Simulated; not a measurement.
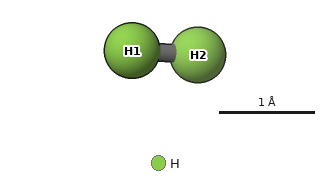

The structure as given in the input (ball-and-stick view, seen at a tilt; atoms are numbered from 1 in the order of the input). Bond lengths as drawn: H–H 0.75 Å.

Run report: H2, single-point calculation

System: H2.
Method: B2PLYP/3-21G, RKS.

The geometry comes from this level: PBE0-D4/def2-TZVP.

The input:
```yaml
crystal:
  periodic: [false, false, false]
  atoms:
    - symbol: H
      position_ang: [0.319300, -0.099200, 0.165500]
    - symbol: H
      position_ang: [-0.319300, 0.099200, -0.165500]
basis:
  gaussian: {orbitals: 3-21G.json}
correlation: {frozen_orbitals: {H: 0}}
total_charge: 0
magnetization: {spin_polarized: false, initial_magnetization: 0}
accuracy: high
hamiltonian: {xc: {name: B2PLYP}}
```

Launched with:
```bash
dft run input.yaml --threads 1 --pin off --max-ram 2610MiB --events-out events.jsonl --progress --plain --runs-dir runs
```

What the program printed:
```
Functional definition: B2PLYP
  name "B2PLYP"
  parameter a = 0.53
  parameter c = 0.27
  exchange = (1 - a)*b88_x + a*exact_x
  correlation = (1 - c)*lyp_c + c*(mp2_os + mp2_ss)
42 factors; integrals over basis functions are off by at most 3.2e-8 eV
mean field evaluation 1: about -31.3193 eV, gradient 1.7e-1 eV
mean field evaluation 2: about -31.2971 eV, gradient 3.3e-1 eV
mean field evaluation 4: about -31.2974 eV, gradient 2.0e-3 eV
mean field evaluation 8: about -31.2974 eV, gradient 3.7e-8 eV
mean field -31.29744657 eV, -1.1501599472 hartree, gradient 3.7e-8 eV, S^2 0.000000; 0 other end points of the search recorded, 0 dependent functions left out
reference -31.29745736 eV, -1.1501603439 hartree; 1, 1 occupied and 3, 3 virtual orbitals, 42 factors
second order -0.57853417 eV of doubles, -0.00000000 eV of singles
Total energy: -31.45366159 eV, -1.1559007433 hartree
```

Summary:

```csv
quantity,value
outcome,converged
total energy,−1.155901 hartree
SCF energy,−1.150160 hartree
basis functions,4
SCF solution under orbital rotations,stable
hardware,"1 thread of Arm Neoverse V1, 24 GiB of memory available, shared host"
peak memory,0.081 GiB
```

Timing: the run behind this (2 atoms in its input) took 0.16 s (wall time) on one thread of Arm Neoverse V1. The machine was shared, and the program was a development build.
